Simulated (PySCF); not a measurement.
Input file:

```
{"job": {"kind": "uv", "xc": "CAM-B3LYP", "basis": "def2-SVPD", "nstates": 8, "ntriplets": 3}, "charge": 0, "multiplicity": 1}
N     -3.485010     1.384944     0.038321
C     -2.348149     1.321676    -0.074332
C     -0.923151     1.215520    -0.206702
C     -0.287298     0.658858     1.092596
Si     0.029332    -1.028642     0.244211
C      1.860972    -1.586478     0.199895
O      2.264075    -2.691681     0.449930
O      2.673493    -0.582496    -0.142600
C     -0.538513     0.091214    -1.201819
H     -0.532626     2.195932    -0.491428
H     -0.968610     0.670804     1.940179
H      0.601895     1.220242     1.372241
H     -0.823358    -2.154683     0.611283
H      3.604140    -0.867045    -0.159102
H     -1.378802    -0.254388    -1.799397
H      0.244011     0.415168    -1.884688
```

Launched as:

```sh
OMP_NUM_THREADS=1 python probes_run.py task.json out
```

Geometry: GFN2-xTB.

The calculation used PySCF 2.14.0, CAM-B3LYP/def2-SVPD, SCF density, gas phase.

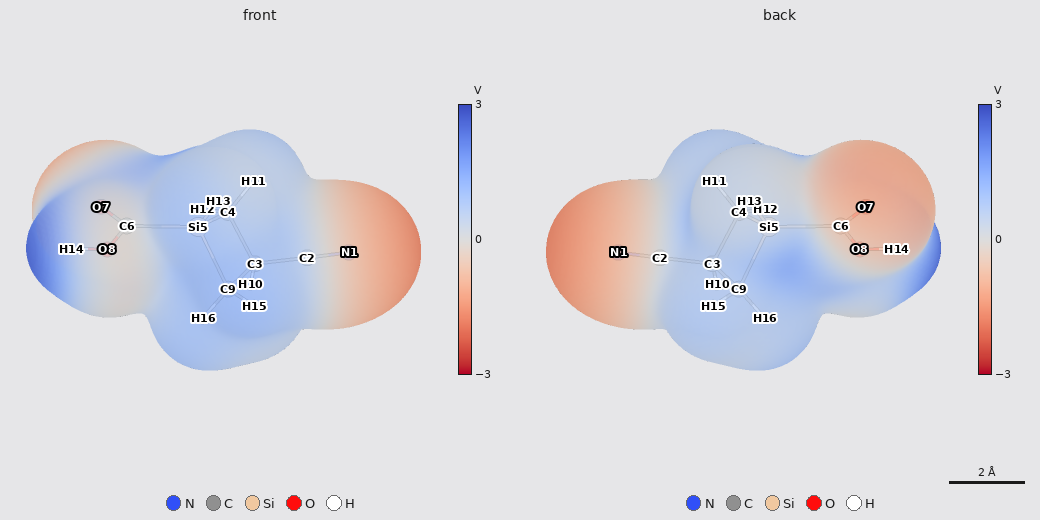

C5H7NO2Si. The electrostatic potential painted on the density surface at 0.001 e/bohr³, seen from the front and from behind; the colour scale runs from red (negative) to blue (positive).

Question: Describe the electrostatic potential map.

Answer: The most negative region (about −1.6 V, or −37 kcal/mol for a unit charge) lies over N1, the most positive (about +2.4 V, or +55 kcal/mol for a unit charge) over H14. N1 is a likely acceptor of a hydrogen bond.

Question: How polar is the molecule by this calculation?

Answer: Its dipole moment is 4.17 D.

Run time: the TDDFT CAM-B3LYP/def2-SVPD run behind this (16 atoms in its input) took 2.5 min on one thread of Arm Neoverse N1, with a peak memory of 1.1 GiB. The host was shared with other jobs, which can slow a run.
